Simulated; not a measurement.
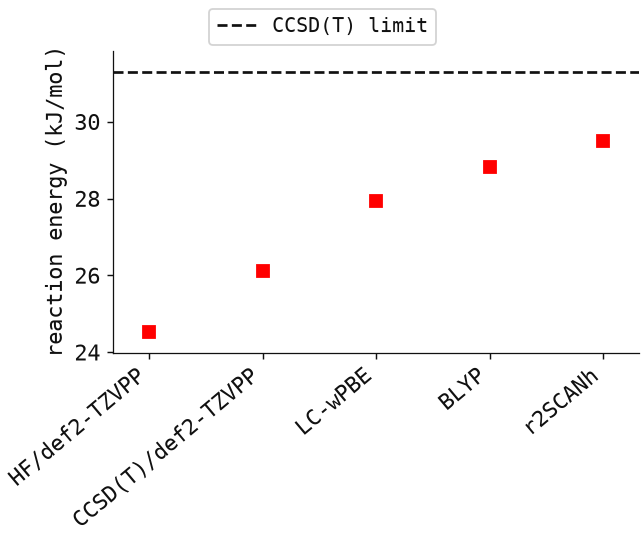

Electronic reaction energy of C₂H₅Cl (CCCl) + AlH₃O ([OH][AlH2]) → C₂H₇AlO (CC[O][AlH2]) + HCl (Cl) (SMILES in brackets) at several levels (functionals in def2-TZVPP unless a basis is named), isolated molecules at PBE0-D4 triple-zeta geometries, minima by their frequencies, no zero-point or thermal terms. The line is frozen-core CCSD(T) at the basis limit (MP2 extrapolated from triple and quadruple zeta, plus CCSD(T) less MP2 in a smaller set). The distance of CCSD(T)/def2-TZVPP to the limit includes basis error. The limit lies 5.2 kJ/mol from CCSD(T)/def2-TZVPP, so the line itself is uncertain by a part of that.

What do zero-point energy and temperature add?

Zero-point change −7.1 kJ/mol; at 298.15 K and 1 bar the CCSD(T) limit plus thermal terms gives an enthalpy of reaction of 26.8 and a free energy of 30.4 kJ/mol (harmonic PBE0-D4 modes, ideal gas).

Give the values.

```csv
level,kJ/mol,less CCSD(T) limit
HF/def2-TZVPP,24.5,−6.8
CCSD(T)/def2-TZVPP,26.1,−5.2
LC-wPBE,27.9,−3.4
BLYP,28.8,−2.5
r2SCANh,29.5,−1.8
CCSD(T) limit,31.3,0.0
```

Caveats: one conformer of each flexible molecule.
